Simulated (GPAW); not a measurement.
**Core level calculation, with input and output: C2HNO2**

C2HNO2, SMILES N#COC=O, computed with DELTA-SCF (RPBE)/real-space grid, RKS, scalar-relativistic datasets (GPAW 26.7.0).

The geometry comes from this level: PBE0-D4/def2-TZVP.

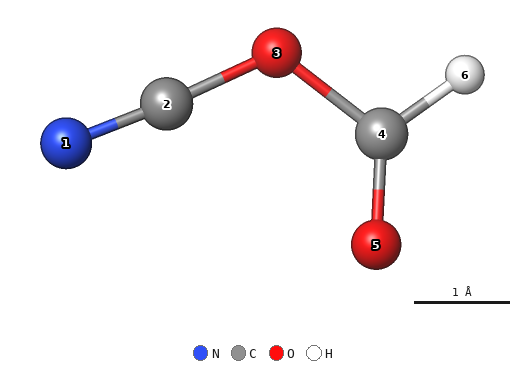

**Figure 1.** The structure as given in the input (ball-and-stick view, seen at a tilt; atoms are numbered from 1 in the order of the input).

**Input file (xps.py)**
```python
from ase.io import read
from gpaw import GPAW, setup_paths
from gpaw.atom.configurations import parameters
from gpaw.atom.generator import Generator

# Geometry
system = read('molecule.xyz')
system.set_cell([11.0, 11.0, 11.0])
system.center()

# Calculator
calc = GPAW(mode='fd',
            h=0.18,
            xc='RPBE',
            eigensolver={'name': 'ppcg', 'niter': 4},
            convergence={'energy': 0.001, 'density': 0.001, 'eigenstates': 1e-06},
            maxiter=100,
            symmetry='off',
            txt='molecule.txt')
system.calc = calc
e0 = system.get_potential_energy() + calc.get_reference_energy()

# Core-hole setup
Generator('C', xcname='RPBE', scalarrel=True, corehole=(1, 0, 1.0), nofiles=True, txt=None).run(name='ch1s', **parameters['C'])
setup_paths.insert(0, '.')
calc = GPAW(mode='fd',
            h=0.18,
            xc='RPBE',
            eigensolver={'name': 'ppcg', 'niter': 4},
            convergence={'energy': 0.001, 'density': 0.001, 'eigenstates': 1e-06},
            maxiter=100,
            symmetry='off',
            setups={1: 'ch1s'},
            spinpol=True,
            txt='corehole.txt')
system.calc = calc
e1 = system.get_potential_energy() + calc.get_reference_energy()
be = e1 - e0
print(f'C 1s binding energy     {be:.2f} eV')
```

**File molecule.xyz**
```
6

N      1.545600    -1.763300     0.432200
C      0.730800    -0.958500     0.543500
O     -0.194500    -0.071300     0.743900
C     -0.574200     0.714000    -0.348400
O     -0.111800     0.620700    -1.424900
H     -1.353800     1.394500     0.007500
```

Command:
```bash
OMP_NUM_THREADS=1 python xps.py
```

**What the program printed**
```
C 1s binding energy     293.95 eV
```

**Key numbers**

| quantity | value |
| --- | --- |
| outcome | converged |
| hardware | 1 thread of Arm Neoverse V2, 24 GiB of memory available, shared host |
| wall time | 70 s |
| peak memory | 0.83 GiB |

**Notes**

Settings chosen away from the usual ones: conv set to {"energy": 0.001, "density": 0.001, "eigenstates": 1e-06}; solver set to ppcg; niter set to 4.
